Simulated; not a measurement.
C$_{3}$H$_{6}$AlN: molecular dynamics (part 2 of 2)

The same run, continued: C$_{3}$H$_{6}$AlN; RKS BLYP-d4/def2-SVP. The geometry comes from this level: PBE0-D4/def2-TZVP.

Trajectory as extended XYZ, continued
```
11
Properties=species:S:1:pos:R:3:forces:R:3 step=9 time_fs=9.0 energy=-11285.37274 temperature=285.9
N     0.0316    2.8521    0.9525    1.2674  -0.1157  -1.0650
C     0.8067    2.0767    0.2251   -1.1360   1.0389   0.7585
Al    0.3716    0.2087   -0.1034   -0.6914  -0.9812  -0.1845
C    -0.9942   -1.2382    0.0689    0.0011  -0.3792  -0.2172
C     0.4207   -1.6372   -0.6425   -1.1211   1.2932  -2.4988
H    -0.8076    2.3313    1.1848   -0.8733  -0.4837   0.6317
H     1.6754    2.5882   -0.1915    0.8056   0.1847  -0.1121
H    -1.9268   -1.4642   -0.5605    0.9714   0.3184   0.5894
H    -1.1510   -1.6753    1.0906    0.1649   0.1496  -0.3169
H     0.2213   -1.6443   -1.8106    0.3454   0.0837   1.6413
H     1.1216   -2.4352   -0.4824    0.2660  -1.1087   0.7734
11
Properties=species:S:1:pos:R:3:forces:R:3 step=10 time_fs=10.0 energy=-11285.41319 temperature=296.5
N     0.0272    2.8494    0.9533    1.7534   0.0511  -1.2361
C     0.8084    2.0797    0.2209   -1.2939   1.0411   0.8964
Al    0.3769    0.2113   -0.1042   -0.7941  -1.1869  -0.1499
C    -1.0047   -1.2418    0.0752    0.8507  -0.0126  -0.2873
C     0.4181   -1.6414   -0.6370   -1.0739   1.4325  -1.9820
H    -0.8062    2.3383    1.1982   -1.0807  -0.6906   0.6192
H     1.6857    2.5800   -0.1948    0.7026   0.2520  -0.0734
H    -1.8998   -1.4734   -0.5557    0.3119   0.1970   0.2551
H    -1.1513   -1.6571    1.0949    0.0960  -0.0027  -0.0437
H     0.2294   -1.6200   -1.7869    0.2301   0.0217   1.2412
H     1.1026   -2.4548   -0.4868    0.2977  -1.1025   0.7606
11
Properties=species:S:1:pos:R:3:forces:R:3 step=11 time_fs=11.0 energy=-11285.46419 temperature=308.1
N     0.0241    2.8465    0.9530    1.5236  -0.0928  -1.1304
C     0.8083    2.0825    0.2171   -1.1950   1.0528   0.8846
Al    0.3817    0.2141   -0.1050   -0.8831  -1.3714  -0.0935
C    -1.0144   -1.2456    0.0810    1.7681   0.3968  -0.2222
C     0.4136   -1.6441   -0.6334   -0.6592   1.1274  -0.9917
H    -0.8162    2.3352    1.2165   -0.6667  -0.5039   0.4132
H     1.7001    2.5731   -0.1993    0.4382   0.2344   0.0317
H    -1.8742   -1.4791   -0.5472   -0.4652   0.0239  -0.2130
H    -1.1532   -1.6424    1.0979    0.0459  -0.1351   0.2264
H     0.2408   -1.5969   -1.7507    0.0511  -0.0258   0.4351
H     1.0848   -2.4851   -0.4828    0.0422  -0.7061   0.6598
11
Properties=species:S:1:pos:R:3:forces:R:3 step=12 time_fs=12.0 energy=-11285.44806 temperature=312.9
N     0.0218    2.8430    0.9517    0.8978  -0.3879  -0.8498
C     0.8067    2.0848    0.2133   -0.9848   1.0222   0.7945
Al    0.3855    0.2166   -0.1062   -0.9593  -1.5233  -0.0248
C    -1.0231   -1.2494    0.0864    2.5219   0.7301  -0.0604
C     0.4084   -1.6463   -0.6307   -0.0957   0.5725   0.4576
H    -0.8346    2.3244    1.2350    0.0726  -0.1089   0.0924
H     1.7153    2.5644   -0.2050    0.1350   0.2065   0.1564
H    -1.8550   -1.4842   -0.5419   -1.1248  -0.1395  -0.6227
H    -1.1565   -1.6299    1.1047    0.0178  -0.2038   0.3452
H     0.2516   -1.5727   -1.7078   -0.1590  -0.0459  -0.7806
H     1.0697   -2.5197   -0.4714   -0.3214  -0.1220   0.4921
11
Properties=species:S:1:pos:R:3:forces:R:3 step=13 time_fs=13.0 energy=-11285.36130 temperature=276.3
N     0.0199    2.8379    0.9493    0.2483  -0.5432  -0.4859
C     0.8039    2.0876    0.2104   -0.6625   0.8891   0.6149
Al    0.3888    0.2188   -0.1078   -1.0231  -1.6332   0.0423
C    -1.0302   -1.2533    0.0917    2.8668   0.9409  -0.0630
C     0.4026   -1.6482   -0.6278    0.3939  -0.0360   1.9564
H    -0.8543    2.3127    1.2506    0.7232   0.2398  -0.2127
H     1.7318    2.5547   -0.2070   -0.1680   0.1831   0.2734
H    -1.8466   -1.4886   -0.5436   -1.4050  -0.2143  -0.7508
H    -1.1597   -1.6152    1.1156   -0.0046  -0.2431   0.3529
H     0.2590   -1.5480   -1.6710   -0.3302  -0.0331  -2.0080
H     1.0539   -2.5539   -0.4534   -0.6389   0.4500   0.2805
11
Properties=species:S:1:pos:R:3:forces:R:3 step=14 time_fs=14.0 energy=-11285.29759 temperature=245.4
N     0.0185    2.8314    0.9453   -0.2997  -0.4651  -0.0710
C     0.7998    2.0916    0.2078   -0.2164   0.6362   0.3488
Al    0.3914    0.2200   -0.1096   -1.0668  -1.6843   0.0949
C    -1.0346   -1.2579    0.0970    2.6654   1.0094  -0.4017
C     0.3975   -1.6501   -0.6240    0.6041  -0.4601   2.7353
H    -0.8680    2.3031    1.2641    1.1274   0.4554  -0.4481
H     1.7485    2.5476   -0.2036   -0.4552   0.1564   0.3568
H    -1.8515   -1.4924   -0.5525   -1.1703  -0.1513  -0.4774
H    -1.1624   -1.5971    1.1288   -0.0236  -0.2823   0.3121
H     0.2606   -1.5243   -1.6532   -0.3758  -0.0456  -2.5256
H     1.0324   -2.5828   -0.4337   -0.7891   0.8312   0.0759
11
Properties=species:S:1:pos:R:3:forces:R:3 step=16 time_fs=16.0 energy=-11285.35794 temperature=267.3
N     0.0167    2.8170    0.9360   -0.7421   0.2815   0.5960
C     0.7914    2.1023    0.2014    0.4936  -0.1495  -0.1409
Al    0.3947    0.2202   -0.1129   -1.1125  -1.7191   0.1234
C    -1.0382   -1.2632    0.1061    1.4743   0.7686  -0.9631
C     0.3920   -1.6579   -0.6106    0.0960  -0.1613   1.2645
H    -0.8652    2.3014    1.2749    1.0279   0.3845  -0.5709
H     1.7658    2.5369   -0.1832   -0.6042   0.2419   0.2995
H    -1.8906   -1.4989   -0.5732   -0.0033   0.1408   0.5535
H    -1.1675   -1.5666    1.1667    0.0090  -0.2059  -0.2611
H     0.2456   -1.4816   -1.6803   -0.0480  -0.4039  -0.7304
H     0.9765   -2.6131   -0.3992   -0.5907   0.8225  -0.1704
11
Properties=species:S:1:pos:R:3:forces:R:3 step=17 time_fs=17.0 energy=-11285.35792 temperature=283.4
N     0.0158    2.8101    0.9314   -0.5399   0.9057   0.7767
C     0.7873    2.1091    0.1974    0.7648  -0.6287  -0.3549
Al    0.3953    0.2193   -0.1144   -1.1160  -1.7193   0.1117
C    -1.0385   -1.2630    0.1094    0.9293   0.6153  -0.9906
C     0.3897   -1.6639   -0.6021   -0.3999   0.4438   0.1430
H    -0.8444    2.3043    1.2711    0.4390   0.0982  -0.4095
H     1.7675    2.5323   -0.1662   -0.4869   0.3444   0.1713
H    -1.9136   -1.5003   -0.5779    0.4898   0.2562   0.9354
H    -1.1693   -1.5608    1.1849    0.0474  -0.1259  -0.6260
H     0.2359   -1.4681   -1.7090    0.1504  -0.6269   0.4264
H     0.9399   -2.6166   -0.3842   -0.2781   0.4372  -0.1835
11
Properties=species:S:1:pos:R:3:forces:R:3 step=18 time_fs=18.0 energy=-11285.29318 temperature=250.4
N     0.0149    2.8033    0.9272   -0.0174   1.6618   0.8007
C     0.7844    2.1164    0.1929    0.9892  -1.0825  -0.5399
Al    0.3957    0.2174   -0.1162   -1.1064  -1.6759   0.1030
C    -1.0382   -1.2626    0.1114    0.5890   0.5458  -0.9237
C     0.3877   -1.6692   -0.5933   -0.8610   1.0522  -0.7038
H    -0.8159    2.3063    1.2622   -0.4919  -0.3662  -0.0930
H     1.7674    2.5318   -0.1467   -0.3107   0.4431   0.0162
H    -1.9306   -1.4985   -0.5762    0.7685   0.3091   1.1096
H    -1.1707   -1.5601    1.1960    0.0794  -0.0643  -0.8520
H     0.2266   -1.4600   -1.7345    0.3025  -0.7912   1.2457
H     0.9024   -2.6183   -0.3686    0.0587  -0.0321  -0.1626
11
Properties=species:S:1:pos:R:3:forces:R:3 step=19 time_fs=19.0 energy=-11285.20862 temperature=206.6
N     0.0134    2.7983    0.9236    0.6913   2.3370   0.6544
C     0.7829    2.1224    0.1877    1.0658  -1.4053  -0.6047
Al    0.3962    0.2144   -0.1179   -1.0851  -1.5792   0.1041
C    -1.0363   -1.2623    0.1117    0.4624   0.5529  -0.6598
C     0.3856   -1.6727   -0.5847   -1.2249   1.5591  -1.2716
H    -0.7903    2.3052    1.2496   -1.5030  -0.8900   0.2765
H     1.7661    2.5331   -0.1266   -0.0954   0.5355  -0.1432
H    -1.9379   -1.4920   -0.5649    0.7959   0.2898   1.0592
H    -1.1696   -1.5619    1.2031    0.1112  -0.0015  -1.0174
H     0.2191   -1.4609   -1.7505    0.3938  -0.8608   1.6986
H     0.8646   -2.6191   -0.3557    0.3882  -0.5377  -0.0961
11
Properties=species:S:1:pos:R:3:forces:R:3 step=20 time_fs=20.0 energy=-11285.19640 temperature=190.1
N     0.0112    2.7954    0.9211    0.9530   2.5576   0.5959
C     0.7818    2.1269    0.1821    1.0075  -1.5910  -0.5643
Al    0.3964    0.2108   -0.1193   -1.0477  -1.4299   0.1205
C    -1.0325   -1.2620    0.1118    0.5257   0.6532  -0.3287
C     0.3818   -1.6738   -0.5782   -1.3502   1.6998  -1.5236
H    -0.7782    2.2931    1.2380   -1.9397  -1.0923   0.4301
H     1.7629    2.5369   -0.1098    0.1220   0.6126  -0.2809
H    -1.9369   -1.4819   -0.5420    0.5886   0.2138   0.8001
H    -1.1651   -1.5659    1.2032    0.1396   0.0357  -1.0189
H     0.2153   -1.4740   -1.7527    0.4111  -0.8295   1.8070
H     0.8301   -2.6233   -0.3444    0.5901  -0.8301  -0.0374
```

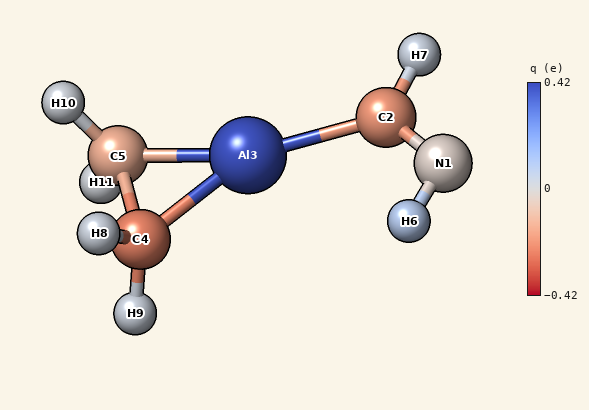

Figure 1. Mulliken charges, as the colour of each atom (ball-and-stick view, seen at a tilt; atoms are numbered from 1 in the order of the input). By element: N −0.03, C −0.24 to −0.14, Al +0.40 and H +0.01 to +0.09 e.

The run was set up as follows.

Input
```yaml
crystal:
  periodic: [false, false, false]
  atoms:
    - {symbol: N, position_ang: [0.062231, 2.870849, 0.940696]}
    - {symbol: C, position_ang: [0.807999, 2.073910, 0.284406]}
    - {symbol: Al, position_ang: [0.318683, 0.194557, -0.093540]}
    - {symbol: C, position_ang: [-0.921724, -1.241724, 0.050461]}
    - {symbol: C, position_ang: [0.419588, -1.595237, -0.729639]}
    - {symbol: H, position_ang: [-0.806908, 2.421500, 1.238864]}
    - {symbol: H, position_ang: [1.755074, 2.507316, -0.060351]}
    - {symbol: H, position_ang: [-1.821954, -1.290086, -0.560313]}
    - {symbol: H, position_ang: [-1.068892, -1.802158, 0.972239]}
    - {symbol: H, position_ang: [0.280985, -1.849838, -1.778915]}
    - {symbol: H, position_ang: [1.040218, -2.346089, -0.243207]}
basis:
  gaussian: {orbitals: def2-SVP}
hamiltonian: {xc: {name: BLYP}, dispersion: d4}
md: {timestep: 1 fs, n_steps: 20, ensemble: nvt_langevin, temperature: 500, initial_velocities: maxwell_boltzmann, friction: 0.01, seed: 402}
```

Command:
```bash
dft run in.yaml --threads 4 --pin off --events-out ev --progress --plain --max-ram 10444MiB
```

Key numbers

| quantity | value |
| --- | --- |
| outcome | finished |
| mean temperature over the second half | 261 K |
| trajectory | 20 steps, 20 fs |
| ensemble | nvt_langevin |
| temperature in the input | 500 K |
| time step | 1 fs |
| potential energy (last step) | −11285.1967 eV |
| mean-field energy (last step) | −11284.7757 eV |
| dispersion energy (last step) | −0.4211 eV |
| SCF solution under orbital rotations (last step) | stable |
| largest force (length of the vector) (last step) | 2.794 eV/Å |
| dipole moment (last step) | 0.83 D |
| hardware | 4 CPU threads, shared host |
| wall time | 17 s (CPU time 56 s) |
| peak memory | 0.45 GiB |

Notes

So short a trajectory is not equilibrated. The logged temperature at the start can lie below the typed one, since it is counted over all degrees of freedom. The mean temperature stays far from the 500 K of the thermostat over the second half: the run isn't equilibrated.
